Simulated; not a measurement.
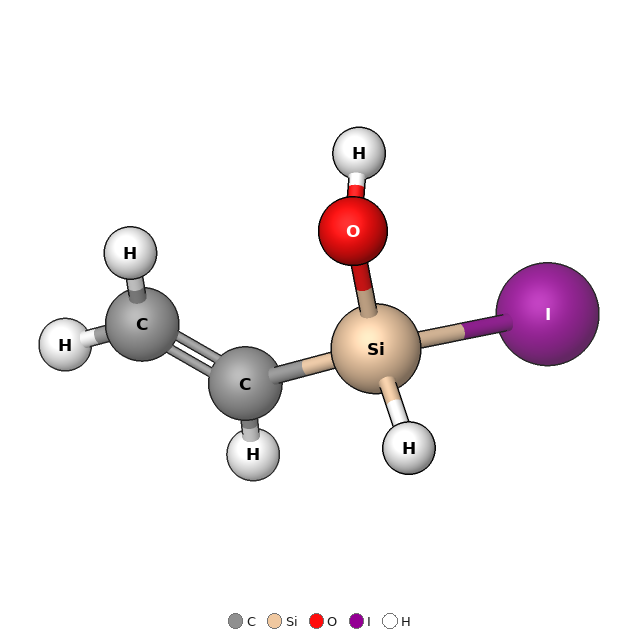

The computed structure is the end point of a PBE0-D4/def2-TZVP optimisation. Program: an electronic-structure code.

Tabulate HOMO–LUMO gap (eV), dipole (D), HOMO energy (eV) at these levels: B3LYP-D4/def2-TZVPP; PBE-D4/def2-TZVPP; r2SCAN-D4/def2-TZVPP; ωB97M-V/def2-TZVPP.

```json
{"level": "B3LYP-D4/def2-TZVPP", "HOMO–LUMO gap (eV)": "6.11", "dipole (D)": "1.88", "HOMO energy (eV)": "−7.29"}
{"level": "PBE-D4/def2-TZVPP", "HOMO–LUMO gap (eV)": "4.47", "dipole (D)": "1.83", "HOMO energy (eV)": "−6.41"}
{"level": "r2SCAN-D4/def2-TZVPP", "HOMO–LUMO gap (eV)": "4.96", "dipole (D)": "1.92", "HOMO energy (eV)": "−6.70"}
{"level": "ωB97M-V/def2-TZVPP", "HOMO–LUMO gap (eV)": "10.71", "dipole (D)": "1.97", "HOMO energy (eV)": "−9.67"}
```

Time and hardware: 4 timed runs behind this (inputs of 10 atoms) took 2.4 to 11 s of wall time each, on 4 threads of Arm Neoverse V2. The hosts were shared, and the program was a development build.
